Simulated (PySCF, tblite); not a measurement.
**C₃H₆BO₃ radical: geometry, infrared bands and EPR parameters**

What infrared bands and EPR parameters should C₃H₆BO₃ radical (`C[C@@H]1COB([O])O1`) show?

The runs use tblite 0.8.0 and PySCF 2.14.0, with density-fitted response routines of our own; the level of theory stands in each step. All values are computed, except where a source is named. Atoms count from 0, in the outputs and in this text.

## (1) The molecule as given

13 atoms, charge 0, multiplicity 2; geometry from: force field or distance geometry start.

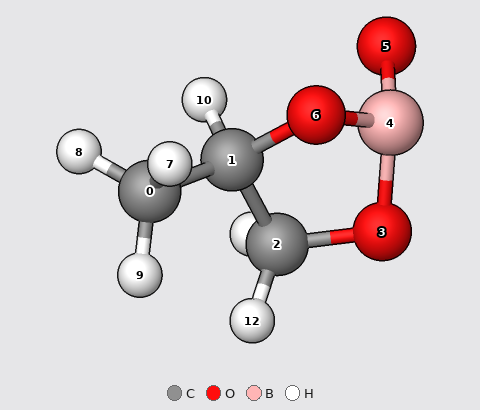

The starting geometry (carbon grey, oxygen red, boron pink, hydrogen white), atoms numbered; sticks join atoms by distance.

## (2) Optimising the geometry with GFN2-xTB

Job settings and geometry (Å):

```
{"job": {"kind": "relax", "xc": "GFN2-xTB", "basis": "xTB"}, "charge": 0, "multiplicity": 2}
C     -1.605500     0.429500     0.213700
C     -0.131100     0.342200     0.087300
C      0.376400    -0.862800    -0.662500
O      1.444800    -1.364200     0.066400
B      1.838500    -0.181000     0.854700
O      2.766800     0.791700     0.246100
O      0.532200     0.299700     1.333800
H     -1.854400     0.559500     1.296500
H     -1.913000     1.347000    -0.348100
H     -2.080200    -0.473600    -0.209400
H      0.269800     1.248100    -0.410300
H      0.769300    -0.526600    -1.640000
H     -0.418000    -1.609100    -0.845900
```

Started as:

```sh
$ OMP_NUM_THREADS=1 python probes_run.py task.json out
```

The driver reads the jobs from task.json and runs them one after another.

The log of the run:

```text
step      E/eV     max force
  0    -621.81869    6.043
  1    -622.69219    3.586
  2    -622.04679   16.078
  3    -622.92404    1.828
  4    -622.98578    1.123
  5    -623.06960    1.272
  6    -623.11494    1.352
  7    -623.22867    1.738
  8    -623.30158    1.879
  9    -623.48412    1.346
 10    -623.53157    0.820
 11    -623.56023    0.868
 12    -623.66016    0.711
 13    -623.72026    0.807
 14    -623.76771    0.620
 15    -623.77028    1.812
 16    -623.81682    0.547
 17    -623.83790    0.294
 18    -623.86885    0.366
 19    -623.88197    0.309
 20    -623.89335    0.354
 21    -623.90485    0.312
 22    -623.91421    0.311
 23    -623.92408    0.270
 24    -623.92986    0.148
 25    -623.93308    0.119
 26    -623.93489    0.096
 27    -623.93607    0.083
 28    -623.93689    0.061
 29    -623.93743    0.058
 30    -623.93784    0.069
 31    -623.93817    0.050
 32    -623.93844    0.041
 33    -623.93872    0.049
 34    -623.93895    0.064
 35    -623.93917    0.063
 36    -623.93938    0.055
 37    -623.93966    0.058
 38    -623.94006    0.068
 39    -623.94058    0.065
 40    -623.94125    0.088
 41    -623.94275    0.384
 42    -623.94488    0.299
 43    -623.94306    0.556
 44    -623.94391    0.482
 45    -623.95092    0.125
 46    -623.95440    0.126
 47    -623.95146    0.417
 48    -623.95770    0.112
 49    -623.95846    0.104
 50    -623.95979    0.086
 51    -623.96043    0.076
 52    -623.96175    0.091
 53    -623.96244    0.085
 54    -623.96329    0.112
 55    -623.96397    0.117
 56    -623.96484    0.107
 57    -623.96577    0.086
 58    -623.96678    0.085
 59    -623.96771    0.101
 60    -623.96862    0.113
 61    -623.96956    0.109
 62    -623.97058    0.103
 63    -623.97188    0.105
 64    -623.97378    0.111
 65    -623.97650    0.114
 66    -623.97982    0.162
 67    -623.98393    0.182
 68    -623.98875    0.202
 69    -623.99490    0.224
 70    -624.00127    0.281
 71    -623.97785    0.914
 72    -624.01178    0.214
 73    -624.01684    0.174
 74    -624.02621    0.262
 75    -624.03113    0.204
 76    -624.03796    0.193
 77    -624.04198    0.304
 78    -624.04382    0.148
 79    -624.04543    0.095
 80    -624.04701    0.135
 81    -624.04855    0.131
 82    -624.05043    0.099
 83    -624.05145    0.089
 84    -624.05208    0.047
 85    -624.05241    0.044
 86    -624.05273    0.041
 87    -624.05301    0.060
 88    -624.05336    0.052
 89    -624.05377    0.040
 90    -624.05403    0.041
 91    -624.05434    0.040
 92    -624.05476    0.045
 93    -624.05530    0.048
 94    -624.05589    0.056
 95    -624.05653    0.070
 96    -624.05730    0.077
 97    -624.05825    0.078
 98    -624.05921    0.067
 99    -624.05996    0.096
100    -624.06058    0.053
101    -624.06118    0.073
102    -624.06178    0.057
103    -624.06235    0.046
104    -624.06252    0.036
105    -624.06263    0.028
106    -624.06266    0.016
107    -624.06268    0.011
108    -624.06268    0.007
```

Along the way: (not every step is listed) (the energy doesn't fall at every step)

| step | energy from step 0 (eV) | largest force (eV/Å) |
| --- | --- | --- |
| 0 | 0.0000 | 6.0427 |
| 1 | -0.8735 | 3.5855 |
| 2 | -0.2281 | 16.0781 |
| 3 | -1.1054 | 1.8276 |
| 4 | -1.1671 | 1.1228 |
| 5 | -1.2509 | 1.2715 |
| 6 | -1.2963 | 1.3521 |
| 7 | -1.4100 | 1.7375 |
| 8 | -1.4829 | 1.8790 |
| 17 | -2.0192 | 0.2940 |
| 26 | -2.1162 | 0.0956 |
| 35 | -2.1205 | 0.0630 |
| 44 | -2.1252 | 0.4818 |
| 53 | -2.1438 | 0.0849 |
| 62 | -2.1519 | 0.1030 |
| 71 | -2.1592 | 0.9142 |
| 80 | -2.2283 | 0.1346 |
| 89 | -2.2351 | 0.0405 |
| 98 | -2.2405 | 0.0675 |
| 103 | -2.2437 | 0.0461 |
| 104 | -2.2438 | 0.0358 |
| 105 | -2.2439 | 0.0281 |
| 106 | -2.2440 | 0.0159 |
| 107 | -2.2440 | 0.0109 |
| 108 | -2.2440 | 0.0070 |

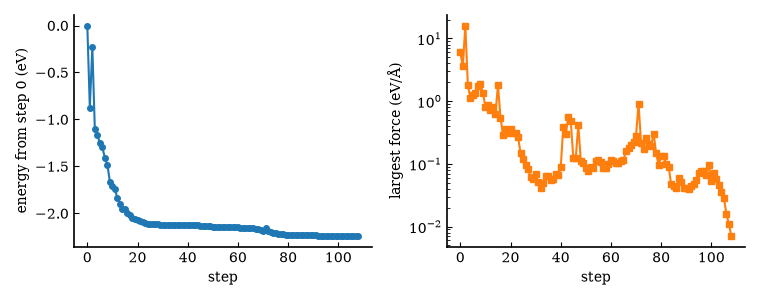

Energy and force, step by step.

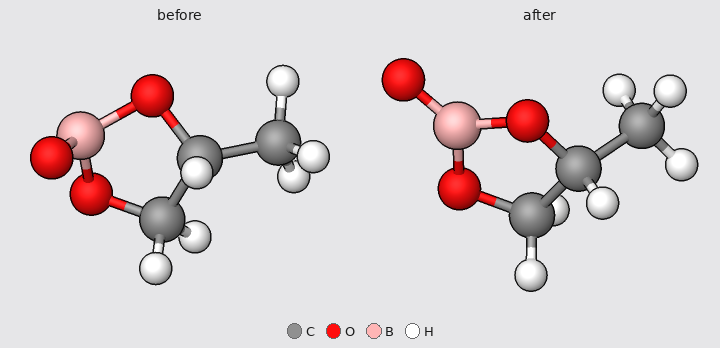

Before and after, at one scale.

Distances of close pairs at the start and the end, largest changes first:

| bond | before (Å) | after (Å) | change (Å) |
| --- | --- | --- | --- |
| B4–O5 | 1.476 | 1.276 | -0.200 |
| O3–B4 | 1.475 | 1.419 | -0.056 |
| B4–O6 | 1.472 | 1.420 | -0.052 |
| C0–C1 | 1.482 | 1.531 | +0.049 |
| C1–C2 | 1.507 | 1.544 | +0.037 |
| C0–H8 | 1.119 | 1.086 | -0.033 |
| C0–H7 | 1.119 | 1.087 | -0.031 |
| C1–O6 | 1.413 | 1.392 | -0.020 |

The next job starts from the end point, and lists it.

## (3) Infrared spectrum with GFN2-xTB

Job settings and geometry (Å):

```
{"job": {"kind": "ir", "xc": "GFN2-xTB", "basis": "xTB"}, "charge": 0, "multiplicity": 2}
C     -1.534586     0.385784     0.346593
C     -0.178687     0.500920    -0.355297
C      0.391755    -0.869474    -0.779854
O      1.607317    -1.002163    -0.120520
B      1.798104     0.094734     0.759431
O      2.679783     0.192244     1.676020
O      0.794468     1.056731     0.470953
H     -1.442689    -0.264814     1.213070
H     -1.852798     1.368938     0.681911
H     -2.276936    -0.019314    -0.335871
H     -0.287537     1.186121    -1.213291
H      0.583503    -0.941966    -1.860406
H     -0.286086    -1.687255    -0.500469
```

The log of the run:

```text
mode    cm-1     km/mol
  1      61.1      1.50
  2     143.9      1.01
  3     212.6      0.07
  4     284.0      0.50
  5     357.9      1.49
  6     423.4     14.25
  7     535.9     60.97
  8     586.6     57.48
  9     688.1      3.42
 10     764.0     19.14
 11     784.4     38.78
 12     853.3      5.30
 13     907.6     21.97
 14     952.4     12.49
 15    1037.5     27.07
 16    1064.7     50.97
 17    1086.2     40.75
 18    1111.2      9.69
 19    1126.9     10.32
 20    1202.3      5.50
 21    1237.6      5.11
 22    1270.0      6.97
 23    1383.0      3.01
 24    1414.3     27.48
 25    1434.8     29.26
 26    1466.1      5.63
 27    1480.6      6.44
 28    2814.6      5.39
 29    2854.1     10.38
 30    2890.3      3.23
 31    3041.8      8.02
 32    3046.6     16.39
 33    3056.7      3.92
```

Which atoms move in the most intense modes:

| cm⁻¹ | km/mol | atoms |
| --- | --- | --- |
| 536 | 61.0 | B4 46 %, O5 23 %, O6 13 %, O3 10 % |
| 587 | 57.5 | B4 48 %, O5 19 % |
| 784 | 38.8 | B4 43 %, O6 39 % |
| 1038 | 27.1 | O3 20 %, C2 19 %, H10 18 %, C1 16 % |
| 1065 | 51.0 | C2 23 %, C1 15 %, O3 13 %, H11 12 % |
| 1086 | 40.8 | H10 32 %, C1 16 %, H9 11 % |
| 1414 | 27.5 | B4 35 %, O5 21 %, H11 20 %, H12 20 % |
| 1435 | 29.3 | H12 28 %, B4 26 %, H11 24 %, O5 14 % |

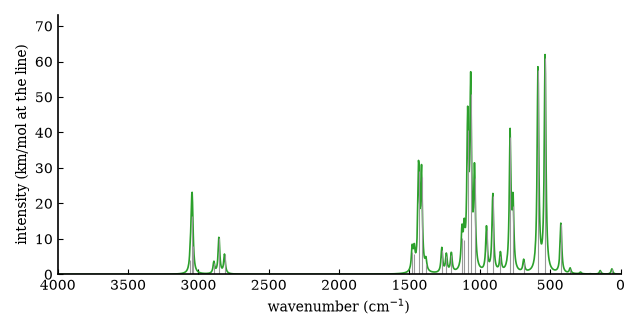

The infrared spectrum from these modes, unscaled. Lines are broadened to a width of 14 cm⁻¹ (Lorentzian).

## (4) g tensor and hyperfine couplings: B3LYP/pcH-1

The job, as its differences from that of step 3:

```diff
@@ -1,2 +1,2 @@
-{"job": {"kind": "ir", "xc": "GFN2-xTB", "basis": "xTB"}, "charge": 0, "multiplicity": 2}
+{"job": {"kind": "epr", "basis": "pcH-1"}, "charge": 0, "multiplicity": 2}
 C     -1.534586     0.385784     0.346593
```

Level: UKS B3LYP, pcH-1 on B C H O, non-relativistic, mean-field spin-orbit, GIAO.

The log of the run:

```text
UKS, coarse grid
  cycle   1  E = -368.13355050  |g| = 8.92e-01
  cycle   2  E = -359.33407355  |g| = 3.12e+00
  cycle   3  E = -368.31671250  |g| = 6.18e-01
  cycle   4  E = -368.22819054  |g| = 8.42e-01
  cycle   5  E = -368.47119099  |g| = 3.21e-01
  cycle   6  E = -368.49876667  |g| = 2.36e-01
  cycle   7  E = -368.52213760  |g| = 7.44e-02
  cycle   8  E = -368.52476040  |g| = 1.98e-02
  cycle   9  E = -368.52491079  |g| = 7.73e-03
  cycle  10  E = -368.52493101  |g| = 2.43e-03
  cycle  11  E = -368.52493298  |g| = 9.40e-04
UKS, final grid
  cycle   1  E = -368.52497734  |g| = 1.66e-03
  cycle   2  E = -368.52497286  |g| = 3.90e-03
  cycle   3  E = -368.52497875  |g| = 2.55e-04
  cycle   4  E = -368.52497883  |g| = 1.88e-04
  cycle   5  E = -368.52497901  |g| = 1.35e-04
  cycle   6  E = -368.52497912  |g| = 8.78e-05
  cycle   7  E = -368.52497923  |g| = 9.20e-05
  cycle   8  E = -368.52497936  |g| = 5.76e-05
  cycle   9  E = -368.52497940  |g| = 4.01e-05
  cycle  10  E = -368.52497941  |g| = 1.59e-05
  cycle  11  E = -368.52497941  |g| = 3.97e-06
E = -368.52497941 Eh   <S^2> = 0.7537 (exact 0.7500)
g shifts (ppm)      1          2          3
  rmc          -307       -307       -307
  gc              6         46         60
  oz_so        2377       9838      28087
  total        2076       9577      27841
hyperfine (MHz)  atom isotope    a_iso     a_fc   dipolar eigenvalues
    0   13C       0.09       0.09     -0.46     -0.10      0.56
    1   13C      -4.44      -4.44     -2.32     -1.49      3.81
    2   13C      -4.04      -4.04     -2.07     -1.27      3.35
    3   17O     -15.26     -15.26    -23.15     11.22     11.93
    4   11B     -39.85     -39.85    -10.59     -4.69     15.29
    5   17O     -43.10     -43.10   -256.23    124.65    131.58
    6   17O     -15.76     -15.76    -26.41     12.93     13.49
    7    1H       1.15       1.15     -1.21     -0.98      2.19
    8    1H       0.11       0.11     -0.94     -0.82      1.76
    9    1H       0.33       0.33     -0.75     -0.68      1.43
   10    1H      33.90      33.90     -2.05     -0.65      2.70
   11    1H      28.71      28.71     -1.84     -0.65      2.48
   12    1H       0.75       0.75     -1.75     -1.41      3.16
```

Wall time 58 s (1 thread of Arm Neoverse V2, shared host); peak memory 0.99 GiB.

Principal g values 2.00440, 2.01190, 2.03016; g(iso) = 2.01548, against 2.00232 for a free electron.

Mean a(iso) over the nuclei that a row names, and the largest dipolar term of the row (other rows stand at the frozen geometry):

| nuclei | isotope | a(iso) (MHz) | a(iso) (G, at g = 2.0023) | largest dipolar term (MHz) |
| --- | --- | --- | --- | --- |
| O5 | 17O | -43.1 | -15.4 | -256.2 |
| B4 | 11B | -39.9 | -14.2 | 15.3 |
| H10 | 1H | 33.9 | 12.1 | 2.7 |
| H11 | 1H | 28.7 | 10.2 | 2.5 |
| O6 | 17O | -15.8 | -5.6 | -26.4 |
| O3 | 17O | -15.3 | -5.4 | -23.2 |
| C1 | 13C | -4.4 | -1.6 | 3.8 |
| C2 | 13C | -4.0 | -1.4 | 3.3 |
| H12 | 1H | 0.7 | 0.3 | 3.2 |
| H7, H8, H9 | 1H | 0.5 | 0.2 | 2.2 |
| C0 | 13C | 0.1 | 0.0 | 0.6 |

Mulliken spin populations:

C0 0.00; C1 0.00; C2 0.00; O3 0.06; B4 -0.05; O5 0.88; O6 0.07; H7 0.00; H8 0.00; H9 0.00; H10 0.01; H11 0.01; H12 0.00

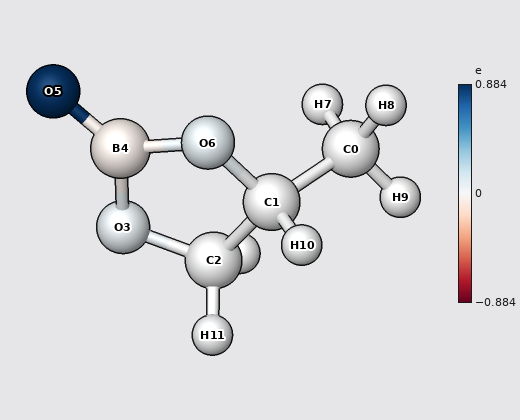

Mulliken spin populations, as colours on the atoms.

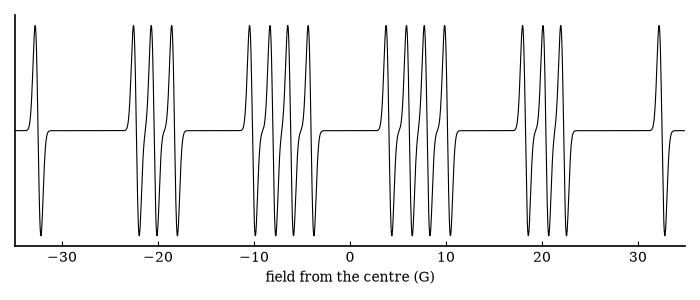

First-order isotropic spectrum (first derivative, main isotopes with spin only, couplings over 0.8 MHz, Gaussian width 0.3 G; couplings of the frozen geometry, rotation of groups not averaged beyond the rows shown).

Orbitals, density, ELF and potential are computed afterwards from the orbital file.

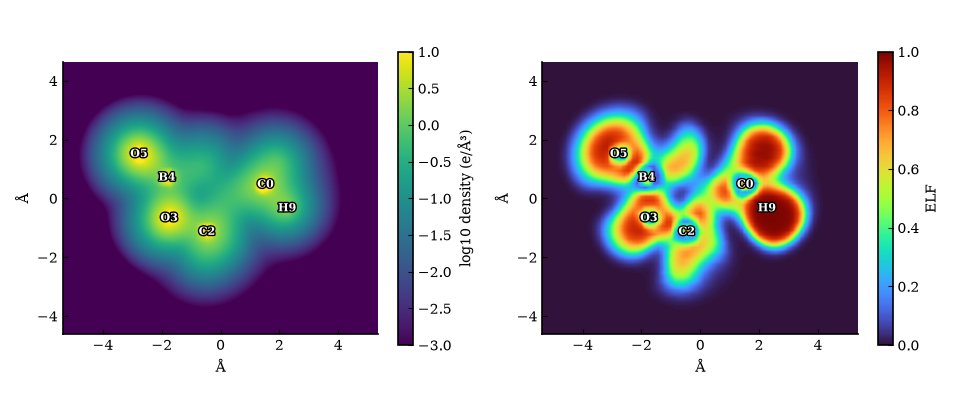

Density (left) and ELF (right) in a plane through or near 6 of the atoms.

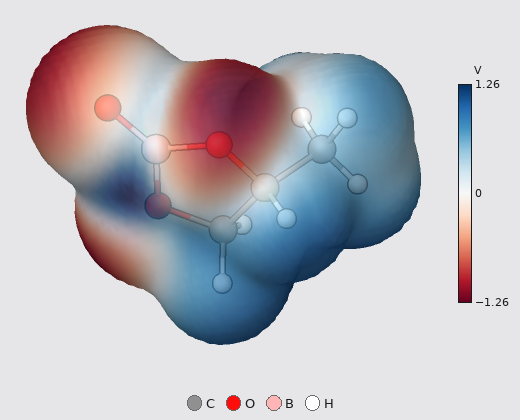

Electrostatic potential on the surface of density 0.002 e/bohr³; red is low, blue high. It runs from -1.22 V near O3 to 1.26 V near B4.

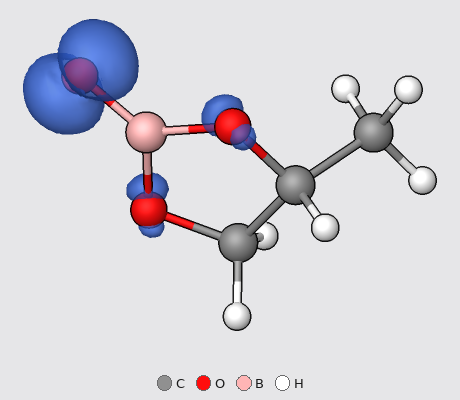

Spin density at ±0.1 e/Å³ (alpha excess blue, beta excess red).

## (5) Outcome

| quantity | value |
| --- | --- |
| strongest single infrared mode (GFN2-xTB) | 536 cm⁻¹, 61 km/mol |
| zero-point energy (GFN2-xTB) | 59.4 kcal/mol |
| g(iso) (B3LYP) | 2.01548 |
| ⟨S²⟩ | 0.754 (exact 0.75) |
| largest a(iso) (averaged by class) | 17O on O5, -43.1 MHz |
| potential on the surface of density 0.002 e/bohr³, 1st and 99th percentile | -1.22 V and 1.26 V |

What this shows: Relaxing lowered the energy by 2.244 eV in 108 steps; the close pair that moved most is B4–O5, from 1.476 to 1.276 Å. No mode is imaginary among the 33: a minimum at this level. The strongest single mode, at 536 cm⁻¹, is carried by B4, O5, O6, O3. Unscaled tight-binding wavenumbers are off by several per cent, some by more. Its intensities can rank the bands wrongly. Most of the unpaired spin sits on O5 (0.88 e). The isotropic g lies 13.2 ppt above the free-electron value. These values are for one conformer; the search (at its own cheap level) found 2 more, at 0.00, 0.52 kcal/mol (those within 0.05 may be mirror or relabelled copies), and measured spectra average over such forms.
